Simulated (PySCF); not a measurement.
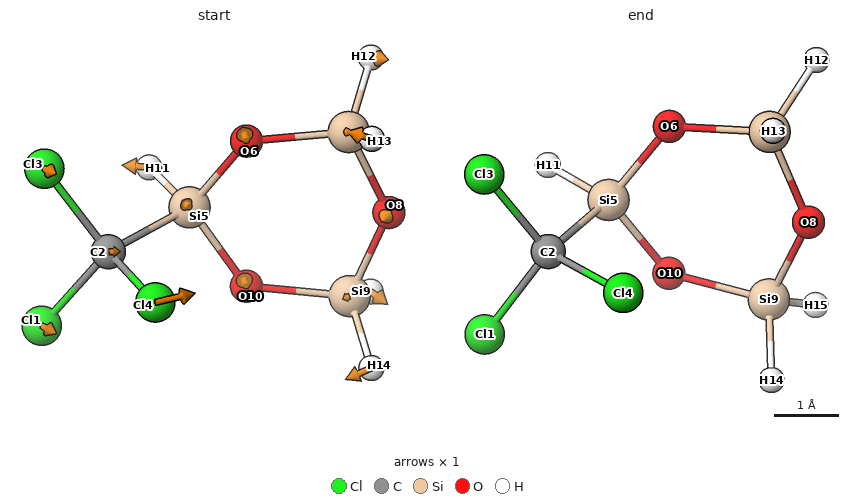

The structure of CH$_{5}$Cl$_{3}$O$_{3}$Si$_{3}$ before (left) and after (right) a relaxation, at one scale. The orange arrows give the displacements, at their true length.

Style: ball-and-stick. Shown at a tilt.

The start comes from GFN2-xTB. Its atoms were then displaced at random by about 0.01 Å.

Method: PySCF 2.14.0, density-fitted response routines, PBE0-D3(BJ)/def2-SVP geometry optimisation, gas phase. 

### Describe what moved and what it gained.

The largest move after the best rigid fit is that of a Cl atom, 0.71 Å. Largest moves by element: Cl 0.71 Å, H 0.47 Å, O 0.45 Å, Si 0.27 Å, C 0.20 Å. Some distances before and after: O–Si 1.608 → 1.662 Å, H–Si 1.436 → 1.483 Å, O–Si 1.629 → 1.673 Å, H–Si 1.463 → 1.484 Å. Bond angles that change, for instance: H–Si–H 121.9° → 112.0°, H–Si–H 120.5° → 112.0°, Cl–C–Si 113.1° → 108.3°. Among other motions, torsion angles change about O–Si by about 40°, O–Si by about 40°, O–Si by about 20°. After 9 geometry steps the energy has fallen by 11.9 kcal/mol. The run took 4.2 min on 1 thread of Arm Neoverse V1, on a shared host.
